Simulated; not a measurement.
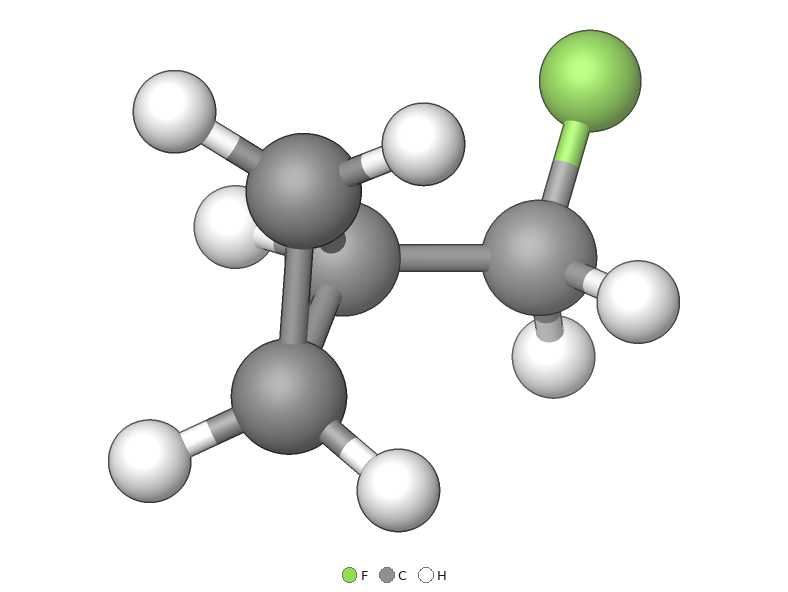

Every bond is drawn as one stick, whatever its order.

Computed geometry: PBE-D4/def2-SVP optimisation. No frequency run is at hand to confirm it as a minimum.

Question: Give the formula.

Answer: C4H7F, 12 atoms: 4 carbon, 7 hydrogen and 1 fluorine.

Question: Which point group does it belong to?

Answer: C1.

Question: Write the SMILES.

Answer: FCC1CC1

Cost: a run of the calculation behind this (12 atoms in its input) took 6.5 s (wall time) on 4 threads of Arm Neoverse V1. The host was shared, and the program was a development build.
